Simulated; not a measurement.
Geometry relaxation, with input and output: AcS (part 2 of 3)

AcS (slab, 6 atoms in the cell); DFT r2SCAN, scalar-relativistic, plane waves, PAW, no spin polarisation; cutoff 600 eV, 9×9×1 k-mesh, Gaussian smearing of 0.1 eV. It belongs to a series of runs on one base structure; here: (1 1 1) slab, atoms relaxed.

Geometry of the input (Å; fractional positions):
```
4.7924  0.0000  0.0000
-2.3962  4.1503  0.0000
0.0000  0.0000  23.8042
Ac 0.3333  0.6667  0.3151
S  0.6667  0.3333  0.3562
Ac 0.6667  0.3333  0.4795
S  0.0000  0.0000  0.5205
Ac 0.0000  0.0000  0.6438
S  0.3333  0.6667  0.6849
```

### The program's output, continued
```
SCF iter   1: F=—  HF=-50855.011989 eV  |F-HF|=—  |Δ(HF+E_count)|=         —  Δρ=4.43e-3  dr2=1.83e-1  dr2_τ=2.39e0  ethr=2.33e-4  p=0.023 e·Å  D=8.85e-3 V/Å  ΔV_dip=-0.21 eV  dr2_dipole=4.56e-2  V_vac-E_F(+/−)=2.77/2.98 eV  ⟨swp⟩=1.2  Hψ=2633  notcnv=0  defer=8
efield: sawtooth ramp at fractional position 0.9800 (handed on by an earlier solve), width 0.0400; the density the first Hamiltonian is built on has a dipole p = 0.023 e·Å; the dipole correction subtracts the counter field D = 8.85e-3 V/Å, which shifts the + side's vacuum level by -0.21 eV against the − side's; the planar-averaged density in the ramp window peaks in size at 8.1e-6 e/Å³
preconditioner: auto → LDOS  [metal: Δε(μ)=0.055 eV  Ē_g=5.265 eV  σ=0.100 eV  W_gap=0.28  n_scr=80 (ndim 8)  ℏωp=7.8 eV  f_vac=0.498  D(μ)=4.60/eV (n_scr^D=10)  β→1.0]
SCF iter   2: F=—  HF=-50855.531218 eV  |F-HF|=—  |Δ(HF+E_count)|=   5.19e-1  Δρ=1.85e-3  dr2=1.62e-1  dr2_τ=8.64e-4  ethr=2.26e-4  p=-0.014 e·Å  D=-5.52e-3 V/Å  ΔV_dip=0.13 eV  dr2_dipole=4.54e-2  V_vac-E_F(+/−)=2.71/2.58 eV  ⟨swp⟩=3.2  Hψ=1037  notcnv=0  defer=8
SCF iter   3: F=—  HF=-50855.521623 eV  |F-HF|=—  |Δ(HF+E_count)|=   9.60e-3  Δρ=7.22e-4  dr2=3.14e-3  dr2_τ=8.88e-5  ethr=2.00e-4  p=-0.000 e·Å  D=-1.20e-5 V/Å  ΔV_dip=0.00 eV  dr2_dipole=2.92e-4  V_vac-E_F(+/−)=2.74/2.74 eV  ⟨swp⟩=2.0  Hψ=624  notcnv=0  defer=8
SCF iter   4: F=—  HF=-50855.522856 eV  |F-HF|=—  |Δ(HF+E_count)|=   1.23e-3  Δρ=2.48e-4  dr2=1.77e-3  dr2_τ=1.62e-5  ethr=3.88e-6  p=-0.002 e·Å  D=-9.49e-4 V/Å  ΔV_dip=0.02 eV  dr2_dipole=1.04e-3  V_vac-E_F(+/−)=2.74/2.72 eV  ⟨swp⟩=2.0  Hψ=874  notcnv=0  defer=20
SCF iter   5: F=—  HF=-50855.523347 eV  |F-HF|=—  |Δ(HF+E_count)|=   4.91e-4  Δρ=1.94e-4  dr2=1.36e-3  dr2_τ=1.11e-5  ethr=2.19e-6  p=-0.005 e·Å  D=-2.09e-3 V/Å  ΔV_dip=0.05 eV  dr2_dipole=4.97e-4  V_vac-E_F(+/−)=2.75/2.70 eV  ⟨swp⟩=2.0  Hψ=703  notcnv=0  defer=20
SCF iter   6: F=—  HF=-50855.523351 eV  |F-HF|=—  |Δ(HF+E_count)|=   4.00e-6  Δρ=7.16e-5  dr2=2.66e-4  dr2_τ=1.29e-6  ethr=1.68e-6  p=-0.006 e·Å  D=-2.46e-3 V/Å  ΔV_dip=0.06 eV  dr2_dipole=1.49e-4  V_vac-E_F(+/−)=2.75/2.69 eV  ⟨swp⟩=2.0  Hψ=700  notcnv=0  defer=20
SCF iter   7: F=—  HF=-50855.523379 eV  |F-HF|=—  |Δ(HF+E_count)|=   2.79e-5  Δρ=3.48e-5  dr2=2.03e-5  dr2_τ=3.53e-7  ethr=3.29e-7  p=-0.007 e·Å  D=-2.82e-3 V/Å  ΔV_dip=0.07 eV  dr2_dipole=2.59e-6  V_vac-E_F(+/−)=2.75/2.69 eV  ⟨swp⟩=2.2  Hψ=714  notcnv=0  defer=20
SCF iter   8: F=-50855.523373 eV  HF=-50855.523381 eV  |F-HF|=8.23e-6  |Δ(HF+E_count)|=   2.43e-6  Δρ=1.98e-5  dr2=7.53e-6  dr2_τ=1.81e-7  ethr=1.39e-8  p=-0.007 e·Å  D=-2.78e-3 V/Å  ΔV_dip=0.07 eV  dr2_dipole=2.89e-6  V_vac-E_F(+/−)=2.75/2.69 eV  ⟨swp⟩=23.8  Hψ=6740  notcnv=0
SCF 3 converged in 8 iterations: F = -50855.523373 eV  dr2 = 7.53e-6
relax step   3: F+E_penalty+E_count = -50855.52337303 eV  Δ(F+E_penalty+E_count) = -3.202e-2 eV  max|allowed force component| = 3.125e-1 eV/Å  Δτ_max = 0.1945 Å  (8 SCF iters, dr2 threshold 1.13e-5 eV, accepted)
SCF iter   1: F=—  HF=-50855.392522 eV  |F-HF|=—  |Δ(HF+E_count)|=         —  Δρ=2.60e-3  dr2=1.32e-1  dr2_τ=5.97e-1  ethr=7.29e-4  p=-0.007 e·Å  D=-2.78e-3 V/Å  ΔV_dip=0.07 eV  dr2_dipole=3.05e-3  V_vac-E_F(+/−)=2.77/2.70 eV  ⟨swp⟩=6.9  Hψ=1820  notcnv=0  defer=17
efield: sawtooth ramp at fractional position 0.9800 (handed on by an earlier solve), width 0.0400; the density the first Hamiltonian is built on has a dipole p = -0.007 e·Å; the dipole correction subtracts the counter field D = -2.78e-3 V/Å, which shifts the + side's vacuum level by +0.07 eV against the − side's; the planar-averaged density in the ramp window peaks in size at 5.3e-6 e/Å³
preconditioner: auto → LDOS  [metal: Δε(μ)=0.050 eV  Ē_g=5.271 eV  σ=0.100 eV  W_gap=0.27  n_scr=80 (ndim 8)  ℏωp=7.8 eV  f_vac=0.492  D(μ)=5.02/eV (n_scr^D=10)  β→1.0]
SCF iter   2: F=—  HF=-50855.536381 eV  |F-HF|=—  |Δ(HF+E_count)|=   1.44e-1  Δρ=1.39e-3  dr2=8.65e-2  dr2_τ=6.65e-4  ethr=1.63e-4  p=0.001 e·Å  D=4.37e-4 V/Å  ΔV_dip=-0.01 eV  dr2_dipole=2.99e-2  V_vac-E_F(+/−)=2.81/2.82 eV  ⟨swp⟩=2.4  Hψ=1059  notcnv=0  defer=19
SCF iter   3: F=—  HF=-50855.531707 eV  |F-HF|=—  |Δ(HF+E_count)|=   4.67e-3  Δρ=3.66e-4  dr2=3.46e-3  dr2_τ=2.52e-5  ethr=1.07e-4  p=-0.006 e·Å  D=-2.48e-3 V/Å  ΔV_dip=0.06 eV  dr2_dipole=1.44e-3  V_vac-E_F(+/−)=2.80/2.75 eV  ⟨swp⟩=2.0  Hψ=691  notcnv=0  defer=19
SCF iter   4: F=—  HF=-50855.532474 eV  |F-HF|=—  |Δ(HF+E_count)|=   7.67e-4  Δρ=2.13e-4  dr2=1.82e-3  dr2_τ=1.64e-5  ethr=4.27e-6  p=-0.010 e·Å  D=-3.70e-3 V/Å  ΔV_dip=0.09 eV  dr2_dipole=1.12e-3  V_vac-E_F(+/−)=2.82/2.73 eV  ⟨swp⟩=2.0  Hψ=772  notcnv=0  defer=19
SCF iter   5: F=—  HF=-50855.532430 eV  |F-HF|=—  |Δ(HF+E_count)|=   4.37e-5  Δρ=9.01e-5  dr2=3.39e-4  dr2_τ=2.06e-6  ethr=2.24e-6  p=-0.012 e·Å  D=-4.49e-3 V/Å  ΔV_dip=0.11 eV  dr2_dipole=1.93e-4  V_vac-E_F(+/−)=2.82/2.72 eV  ⟨swp⟩=1.9  Hψ=647  notcnv=0  defer=19
SCF iter   6: F=-50855.532423 eV  HF=-50855.532436 eV  |F-HF|=1.31e-5  |Δ(HF+E_count)|=   5.93e-6  Δρ=5.59e-5  dr2=3.20e-5  dr2_τ=1.43e-6  ethr=6.10e-8  p=-0.013 e·Å  D=-4.90e-3 V/Å  ΔV_dip=0.12 eV  dr2_dipole=4.00e-6  V_vac-E_F(+/−)=2.83/2.71 eV  ⟨swp⟩=23.1  Hψ=6384  notcnv=0
SCF 4 converged in 6 iterations: F = -50855.532423 eV  dr2 = 3.20e-5
  Residual-converged pass: ⟨swp⟩=1.0  Hψ=636  notcnv=0  max |occ|·‖R‖ = 7.1e-9 eV (tolerance 1.0e-8 eV)  dr2=3.20e-5  dr2_τ=1.43e-6  dr2_onsite=1.27e-7  max |Δocc| = 2.8e-10
relax step   4: F+E_penalty+E_count = -50855.53242316 eV  Δ(F+E_penalty+E_count) = -9.050e-3 eV  max|allowed force component| = 1.491e-1 eV/Å  Δτ_max = 0.0799 Å  (6 SCF iters, dr2 threshold 4.94e-5 eV, accepted)
SCF iter   1: F=—  HF=-50855.525259 eV  |F-HF|=—  |Δ(HF+E_count)|=         —  Δρ=9.75e-4  dr2=1.90e-2  dr2_τ=4.91e-2  ethr=3.26e-4  p=-0.013 e·Å  D=-4.90e-3 V/Å  ΔV_dip=0.12 eV  dr2_dipole=1.34e-3  V_vac-E_F(+/−)=2.82/2.71 eV  ⟨swp⟩=3.7  Hψ=1076  notcnv=0  defer=19
efield: sawtooth ramp at fractional position 0.9800 (handed on by an earlier solve), width 0.0400; the density the first Hamiltonian is built on has a dipole p = -0.013 e·Å; the dipole correction subtracts the counter field D = -4.90e-3 V/Å, which shifts the + side's vacuum level by +0.12 eV against the − side's; the planar-averaged density in the ramp window peaks in size at 6.2e-6 e/Å³
preconditioner: auto → LDOS  [metal: Δε(μ)=0.034 eV  Ē_g=5.248 eV  σ=0.100 eV  W_gap=0.19  n_scr=80 (ndim 8)  ℏωp=7.8 eV  f_vac=0.494  D(μ)=5.21/eV (n_scr^D=10)  β→1.0]
SCF iter   2: F=—  HF=-50855.537772 eV  |F-HF|=—  |Δ(HF+E_count)|=   1.25e-2  Δρ=5.90e-4  dr2=1.09e-2  dr2_τ=1.27e-4  ethr=2.34e-5  p=-0.019 e·Å  D=-7.43e-3 V/Å  ΔV_dip=0.18 eV  dr2_dipole=3.49e-3  V_vac-E_F(+/−)=2.87/2.69 eV  ⟨swp⟩=2.0  Hψ=920  notcnv=0  defer=19
SCF iter   3: F=—  HF=-50855.537552 eV  |F-HF|=—  |Δ(HF+E_count)|=   2.20e-4  Δρ=1.58e-4  dr2=4.33e-4  dr2_τ=6.15e-6  ethr=1.34e-5  p=-0.017 e·Å  D=-6.36e-3 V/Å  ΔV_dip=0.15 eV  dr2_dipole=9.53e-5  V_vac-E_F(+/−)=2.87/2.72 eV  ⟨swp⟩=2.0  Hψ=691  notcnv=0  defer=19
SCF iter   4: F=—  HF=-50855.537932 eV  |F-HF|=—  |Δ(HF+E_count)|=   3.80e-4  Δρ=9.31e-5  dr2=2.53e-4  dr2_τ=3.12e-6  ethr=5.34e-7  p=-0.017 e·Å  D=-6.35e-3 V/Å  ΔV_dip=0.15 eV  dr2_dipole=1.29e-4  V_vac-E_F(+/−)=2.88/2.73 eV  ⟨swp⟩=2.0  Hψ=823  notcnv=0  defer=19
SCF iter   5: F=—  HF=-50855.537927 eV  |F-HF|=—  |Δ(HF+E_count)|=   4.65e-6  Δρ=3.53e-5  dr2=3.25e-5  dr2_τ=4.20e-7  ethr=3.12e-7  p=-0.016 e·Å  D=-6.09e-3 V/Å  ΔV_dip=0.14 eV  dr2_dipole=1.84e-5  V_vac-E_F(+/−)=2.88/2.74 eV  ⟨swp⟩=2.0  Hψ=697  notcnv=0  defer=19
SCF iter   6: F=—  HF=-50855.537930 eV  |F-HF|=—  |Δ(HF+E_count)|=   3.17e-6  Δρ=1.50e-5  dr2=5.47e-6  dr2_τ=5.65e-8  ethr=4.01e-8  p=-0.016 e·Å  D=-5.95e-3 V/Å  ΔV_dip=0.14 eV  dr2_dipole=1.24e-6  V_vac-E_F(+/−)=2.88/2.74 eV  ⟨swp⟩=2.0  Hψ=717  notcnv=0  defer=19
SCF iter   7: F=-50855.537930 eV  HF=-50855.537931 eV  |F-HF|=6.63e-7  |Δ(HF+E_count)|=   1.09e-6  Δρ=7.60e-6  dr2=1.24e-6  dr2_τ=2.08e-8  ethr=6.25e-9  p=-0.015 e·Å  D=-5.89e-3 V/Å  ΔV_dip=0.14 eV  dr2_dipole=2.43e-8  V_vac-E_F(+/−)=2.88/2.74 eV  ⟨swp⟩=23.5  Hψ=5702  notcnv=0
SCF 5 converged in 7 iterations: F = -50855.537930 eV  dr2 = 1.24e-6
relax step   5: F+E_penalty+E_count = -50855.53793050 eV  Δ(F+E_penalty+E_count) = -5.507e-3 eV  max|allowed force component| = 2.818e-2 eV/Å  Δτ_max = 0.0351 Å  (7 SCF iters, dr2 threshold 5.06e-6 eV, accepted)
SCF iter   1: F=—  HF=-50855.537643 eV  |F-HF|=—  |Δ(HF+E_count)|=         —  Δρ=1.16e-4  dr2=2.06e-4  dr2_τ=7.33e-4  ethr=3.38e-6  p=-0.015 e·Å  D=-5.89e-3 V/Å  ΔV_dip=0.14 eV  dr2_dipole=2.57e-5  V_vac-E_F(+/−)=2.88/2.74 eV  ⟨swp⟩=2.0  Hψ=961  notcnv=0  defer=9
efield: sawtooth ramp at fractional position 0.9800 (handed on by an earlier solve), width 0.0400; the density the first Hamiltonian is built on has a dipole p = -0.015 e·Å; the dipole correction subtracts the counter field D = -5.89e-3 V/Å, which shifts the + side's vacuum level by +0.14 eV against the − side's; the planar-averaged density in the ramp window peaks in size at 5.9e-6 e/Å³
preconditioner: auto → LDOS  [metal: Δε(μ)=0.045 eV  Ē_g=5.265 eV  σ=0.100 eV  W_gap=0.24  n_scr=80 (ndim 8)  ℏωp=7.8 eV  f_vac=0.493  D(μ)=5.07/eV (n_scr^D=10)  β→1.0]
SCF iter   2: F=—  HF=-50855.537830 eV  |F-HF|=—  |Δ(HF+E_count)|=   1.88e-4  Δρ=6.63e-5  dr2=6.89e-5  dr2_τ=1.52e-6  ethr=2.54e-7  p=-0.016 e·Å  D=-5.95e-3 V/Å  ΔV_dip=0.14 eV  dr2_dipole=1.94e-5  V_vac-E_F(+/−)=2.89/2.75 eV  ⟨swp⟩=2.0  Hψ=994  notcnv=0  defer=6
SCF iter   3: F=—  HF=-50855.538063 eV  |F-HF|=—  |Δ(HF+E_count)|=   2.32e-4  Δρ=2.35e-5  dr2=1.18e-5  dr2_τ=1.15e-7  ethr=8.50e-8  p=-0.016 e·Å  D=-5.97e-3 V/Å  ΔV_dip=0.14 eV  dr2_dipole=3.76e-6  V_vac-E_F(+/−)=2.89/2.75 eV  ⟨swp⟩=2.0  Hψ=727  notcnv=0  defer=6
SCF iter   4: F=—  HF=-50855.538063 eV  |F-HF|=—  |Δ(HF+E_count)|=   8.71e-7  Δρ=1.66e-5  dr2=8.84e-6  dr2_τ=7.13e-8  ethr=1.45e-8  p=-0.016 e·Å  D=-5.99e-3 V/Å  ΔV_dip=0.14 eV  dr2_dipole=2.97e-6  V_vac-E_F(+/−)=2.89/2.75 eV  ⟨swp⟩=2.0  Hψ=724  notcnv=0  defer=6
SCF iter   5: F=—  HF=-50855.538064 eV  |F-HF|=—  |Δ(HF+E_count)|=   6.77e-7  Δρ=9.61e-6  dr2=2.72e-6  dr2_τ=3.33e-8  ethr=1.09e-8  p=-0.016 e·Å  D=-6.00e-3 V/Å  ΔV_dip=0.14 eV  dr2_dipole=1.18e-6  V_vac-E_F(+/−)=2.89/2.75 eV  ⟨swp⟩=2.0  Hψ=695  notcnv=0  defer=6
SCF iter   6: F=-50855.538064 eV  HF=-50855.538064 eV  |F-HF|=3.22e-9  |Δ(HF+E_count)|=   1.31e-7  Δρ=2.68e-6  dr2=8.60e-8  dr2_τ=1.89e-9  ethr=1.23e-10  p=-0.016 e·Å  D=-6.00e-3 V/Å  ΔV_dip=0.14 eV  dr2_dipole=1.21e-8  V_vac-E_F(+/−)=2.89/2.75 eV  ⟨swp⟩=17.9  Hψ=5237  notcnv=0
SCF 6 converged in 6 iterations: F = -50855.538064 eV  dr2 = 8.60e-8
relax step   6: F+E_penalty+E_count = -50855.53806392 eV  Δ(F+E_penalty+E_count) = -1.334e-4 eV  max|allowed force component| = 4.778e-3 eV/Å  Δτ_max = 0.0048 Å  (6 SCF iters, accepted)
iter 1 solved again at ethr=1.06e-10 eV; its pass at ethr=3.10e-3 eV (dr2=8.60e-8 eV) is discarded
SCF iter   1: F=—  HF=-50855.538064 eV  |F-HF|=—  |Δ(HF+E_count)|=         —  Δρ=2.68e-6  dr2=8.60e-8  dr2_τ=1.89e-9  ethr=1.06e-10  p=-0.016 e·Å  D=-6.00e-3 V/Å  ΔV_dip=0.14 eV  dr2_dipole=1.21e-8  V_vac-E_F(+/−)=2.89/2.75 eV  ⟨swp⟩=1.0  Hψ=2091  notcnv=0
efield: sawtooth ramp at fractional position 0.9800 (kept from the solve that this one continues, or follows in the run), width 0.0400; the density the first Hamiltonian is built on has a dipole p = -0.016 e·Å; the dipole correction subtracts the counter field D = -6.00e-3 V/Å, which shifts the + side's vacuum level by +0.14 eV against the − side's; the planar-averaged density in the ramp window peaks in size at 5.9e-6 e/Å³
preconditioner: auto → LDOS  [metal: Δε(μ)=0.030 eV  Ē_g=5.248 eV  σ=0.100 eV  W_gap=0.17  n_scr=80 (ndim 8)  ℏωp=7.8 eV  f_vac=0.493  D(μ)=5.07/eV (n_scr^D=10)  β→1.0]
SCF iter   2: F=-50855.538064 eV  HF=-50855.538064 eV  |F-HF|=2.42e-8  |Δ(HF+E_count)|=   4.83e-8  Δρ=1.39e-6  dr2=4.18e-8  dr2_τ=5.35e-10  ethr=1.06e-10  p=-0.016 e·Å  D=-6.01e-3 V/Å  ΔV_dip=0.14 eV  dr2_dipole=6.55e-9  V_vac-E_F(+/−)=2.89/2.75 eV  ⟨swp⟩=11.7  Hψ=4328  notcnv=0
SCF 7 converged in 2 iterations: F = -50855.538064 eV  dr2 = 4.18e-8
```

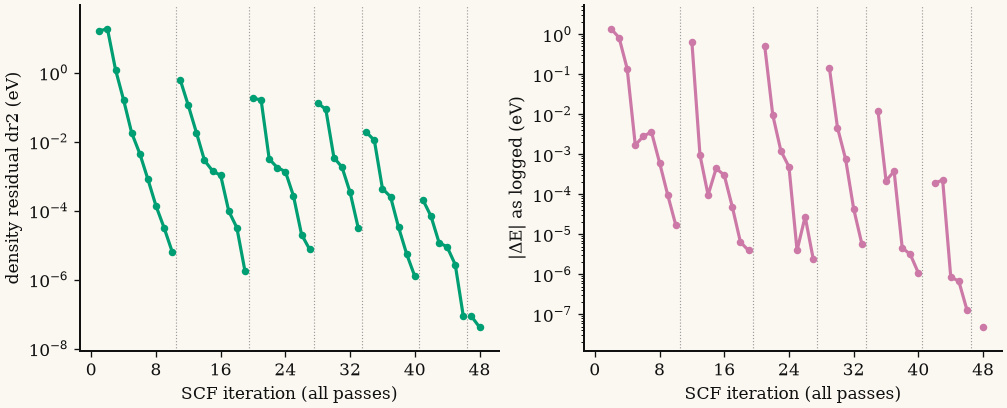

Convergence of the self-consistent field: density residual dr2 and size of the energy change against the SCF iteration. Dotted lines part the SCF passes that the log prints in full.

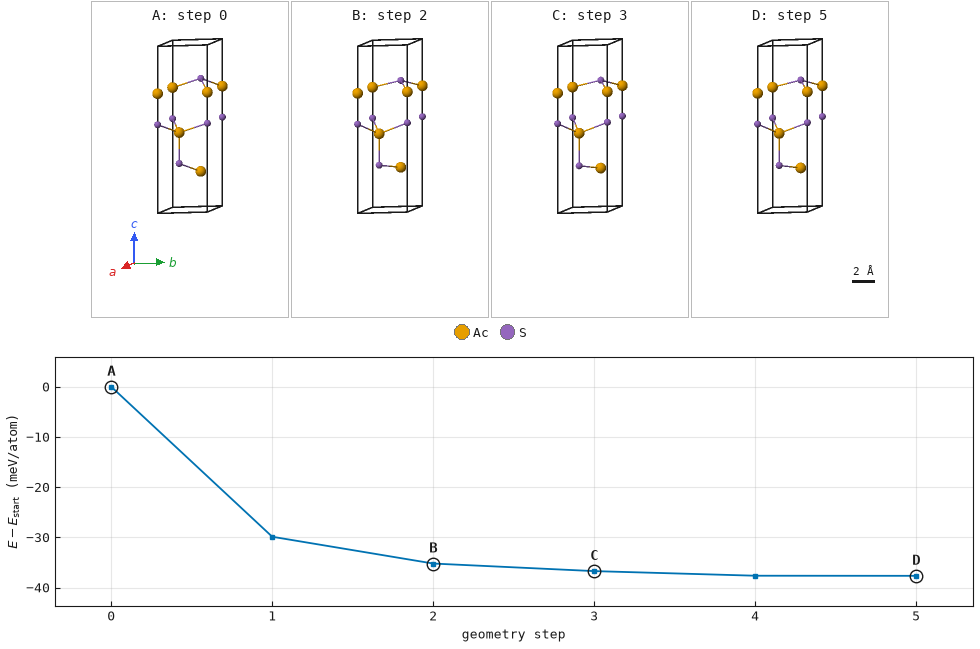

Frames of the relaxation (ball-and-stick view of the cell of the calculation, with the vacuum cut short, seen slightly off an axis) above the curves, on which the letters mark them (the first geometry is step 0 here and step 1 in the log).

The r2SCAN relaxation behind this (6 atoms in its input) needed 6.5 min on 2 threads of Arm Neoverse V1, with a peak memory of 3.2 GiB. Launch command: `dft run input.yaml --threads 2 --pin off --max-ram 5632MiB --backend cpu --events-out ev --progress --plain --runs-dir out`. The host was shared, and the program was a development build.
